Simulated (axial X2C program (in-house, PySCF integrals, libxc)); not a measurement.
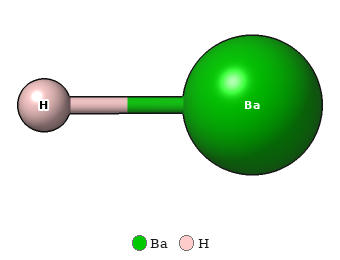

Figure 1. The molecule at the reference distance of 2.310 Å.

# Relativistic diatomic calculation for BaH

- system: BaH. The reference is closed-shell BaH⁻; the roots are the vertical energies to take an electron from it, which leaves states of BaH. The distance is the PBE0 minimum at charge −1.
- method: EOM-IP-CCSD, two-component X2C with atomic mean-field Coulomb and Gaunt terms, Ba dyall-acv3z, H dyall-av3z (cores contracted) (axial X2C program (in-house, PySCF integrals, libxc))

## Input file
```
{"zs": [56, 1], "q": 0, "bas": ["dyall-acv3z", "dyall-av3z"], "r0": 2.28, "eom": "ip", "rq": -1, "thr": -2.0, "nmax": 95, "grid": [1, 0.96, 1.045, 0.92, 1.09, 1.15]}
```

The line is the task of a batch: nuclear charges, charge, bases, a first guess of the distance and further settings. This report covers the levels named above. The log is that of the reference distance 2.31 Å.

The run was one of a batch that the task file lists, launched with:
```bash
python <driver script> task.json out
```

## Log
```
two-component X2C + atomic mean field  HF
basis functions 187  fitting functions 946  grid points 5064
iter        total energy     max residual
   1      -8128.254066471     4.40e+00
   2      -8128.889774667     3.28e-01
   3      -8128.913762619     9.73e-02
   4      -8128.914744419     2.56e-03
   5      -8128.914868244     7.70e-03
   6      -8128.914905946     2.11e-03
   7      -8128.914914919     2.70e-04
   8      -8128.914917602     6.51e-04
   9      -8128.914918152     1.98e-04
  10      -8128.914918255     1.59e-05
  11      -8128.914918275     3.15e-05
  12      -8128.914918280     8.32e-06
  13      -8128.914918282     6.08e-06
  14      -8128.914918283     6.24e-06
  15      -8128.914918283     2.07e-06
  16      -8128.914918284     1.67e-06
converged
one-electron -11124.69750163  Coulomb 3185.48568228  exact exchange -197.27012600  xc functional 0.00000000  nuclear repulsion 12.82853845  atomic mean-field constant -5.26151138
correlated 12  virtual 276  natural virtual 94  E(MP2) -0.234846499  MP2 remainder -0.014139465
iter   CCSD correlation   residual
   1     -0.237898945   1.78e-01
   2     -0.246916313   7.89e-02
   3     -0.248025419   3.41e-02
   4     -0.247875575   1.34e-02
   5     -0.247873999   3.82e-03
   6     -0.247882189   1.49e-03
   7     -0.247888433   6.26e-04
   8     -0.247891990   3.28e-04
   9     -0.247889682   1.80e-04
  10     -0.247888801   1.04e-04
  11     -0.247888377   6.23e-05
  12     -0.247888848   3.74e-05
  13     -0.247889001   1.86e-05
  14     -0.247889019   8.74e-06
(T) -0.008706873082277834  T1 0.0532  D1 0.1284  max T2 0.182
EOM-IP-CCSD roots
2*Omega      energy/Eh   energy/eV  one-particle weight
    1       0.03266649      0.8889      0.938
    1       0.09559551      2.6013      0.000
    1       0.10300629      2.8029      0.002
    1       0.13401153      3.6466      0.000
    3       0.09795852      2.6656      0.000
    3       0.10921221      2.9718      0.000
    3       0.13473772      3.6664      0.000
    5       0.11000280      2.9933      0.000
```

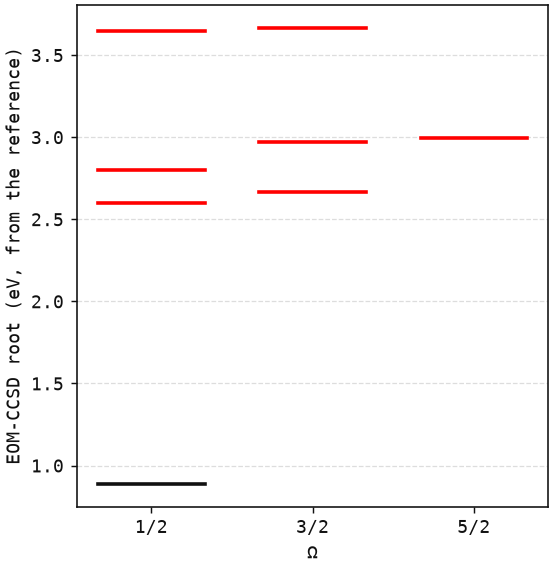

Figure 2. EOM-CCSD roots by Ω at 2.31 Å; roots whose one-particle weight is under 0.8 have the second colour. The lowest has Ω = 1/2 and lies at 0.889 eV, with one-particle weight 0.94. 7 of the 8 roots are less well described at this level.

## Key numbers

| quantity | value |
| --- | --- |
| outcome | converged |
| HF energy of the reference BaH⁻ | −8128.91492 hartree |
| MP2 energy of the reference BaH⁻ | −8129.14976 hartree |
| CCSD energy of the reference BaH⁻ (with the MP2 share of the virtual spinors left out of the coupled-cluster step) | −8129.17695 hartree |
| CCSD(T) energy of the reference BaH⁻ | −8129.18565 hartree |
| T1 diagnostic (spinor form; for a closed shell √2 times the usual value) | 0.053 |
| hardware | 1 thread of Arm Neoverse V1, 24 GiB of memory available, shared host |
| wall time | 7.2 s |
| peak memory | 0.75 GiB |
